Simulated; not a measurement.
# MgSn2N2: one candidate of a structure search

Where does this trial cell of MgSn2N2 go when cell and atoms are let free?

Method: DFT PBE, scalar-relativistic, plane waves, PAW.

1 further run of the same task is left out (it didn't finish).

**1. Starting point**

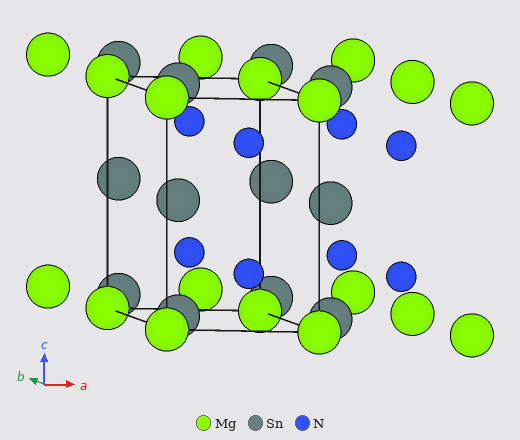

The starting structure, seen slightly off an axis (magnesium green, tin teal, nitrogen blue). 2×2×1 cells are drawn. Atoms on the faces are drawn again on the opposite ones.

Structure file:

```
CELL_PARAMETERS angstrom
4.08989 0.00000 0.00000
-2.04495 3.54195 0.00000
0.00000 0.00000 6.24248
ATOMIC_POSITIONS crystal
Mg 0.00000 0.00000 0.00000
Sn 0.33333 0.66667 0.00000
Sn 0.33333 0.66667 0.50000
N 0.66667 0.33333 0.78238
N 0.66667 0.33333 0.21762
```

A structure generator made this guess: random cell by space group and Wyckoff sites (P-6m2, No. 187). The dimensions are guesses.

**2. Probe: one point on a coarse mesh**

Contents of input.yaml:

```yaml
crystal:
  lattice:
    - [4.08989272, 0.0, 0.0]
    - [-2.04494636, 3.54195099, 0.0]
    - [0.0, 0.0, 6.24248424]
  atoms:
    - { symbol: Mg, position: [0.0, 0.0, 0.0] }
    - { symbol: Sn, position: [0.33333333, 0.66666667, 0.0] }
    - { symbol: Sn, position: [0.33333333, 0.66666667, 0.5] }
    - { symbol: "N", position: [0.66666667, 0.33333333, 0.78238045] }
    - { symbol: "N", position: [0.66666667, 0.33333333, 0.21761955] }
basis:
  ecutwfc: 420
kpoints:
  mp_grid: { grid: [6, 6, 4] }
hamiltonian:
  xc: pbe
scf:
  occupations: { method: gaussian, width: 0.1 }
  lower_state_search: "off"
output:
  forces: true
  stress: true
  eigenvalues: true
```

The run is started by

```bash
$ dft run input.yaml --threads 1 --pin off --max-ram 2560MiB --backend cpu --events-out ev --progress --plain --runs-dir out
```

The log of the run, shortened:

```text
Warning: RAYON_NUM_THREADS=1 ignored (pool sized by the plan → 1); use --threads N
[...]
Pseudopotentials: kind: paw
Pseudopotential: Mg, paw, valence charge 10, recommended cutoff 420 eV (normal), Mg.paw
Pseudopotential: Sn, paw, valence charge 14, recommended cutoff 420 eV (normal), Sn.paw
Pseudopotential: N, paw, valence charge 5, recommended cutoff 420 eV (normal), N.paw
Functional definition: PBE
[...]
Crystal: 5 atoms, lattice volume = 90.430 Å³
Basis set: ecut = 420 eV, 1749 PW (Γ), exchange–correlation on 60×60×90 points (8 copies of the dense FFT grid, shifted against one another)
Bands: 29, of which v1, the nominal top of the filled ones, is band 24 counted from 1 (23 counted from 0)
Symmetry: 12 space group operations
[...]
SCF converged after 8 iterations
Free energy (F): -14732.034193 eV
[...]
E sigma→0 (E₀):  -14732.029722 eV
Entropy (-TS):   -0.008942 eV (-1.788 meV/atom)
Fermi energy:    9.242238 eV
[...]
--- Forces (eV/Å), atoms counted from 1 ---
  atom   1  Mg     0.00000000    -0.00000000     0.00000000
  atom   2  Sn    -0.00000000     0.00000000     0.00000000
  atom   3  Sn     0.00000000     0.00000000     0.00000000
  atom   4  N      0.00000000    -0.00000000    -0.04076781
  atom   5  N      0.00000000    -0.00000000     0.04076781
[...]
--- Stress (GPa, compression-positive) ---
        6.387214      -0.000000       0.000000
       -0.000000       6.387214       0.000000
        0.000000       0.000000       1.512320
  P = ⅓ Tr σ = 4.7622 GPa (47.622 kbar)
--- Band table (eV; the first three rows and the last of 21) ---
[...]
```

Run time: 2.4 s. Hardware: 1 thread of Intel Xeon 6975P-C (Granite Rapids), shared host; peak memory 0.37 GiB.

The probe gives pressure 4.8 GPa, largest force 0.04 eV/Å, gap on this mesh none (metal). A guess like this is first relaxed loosely on the coarse mesh.

(Continued in part 2 of 4.)
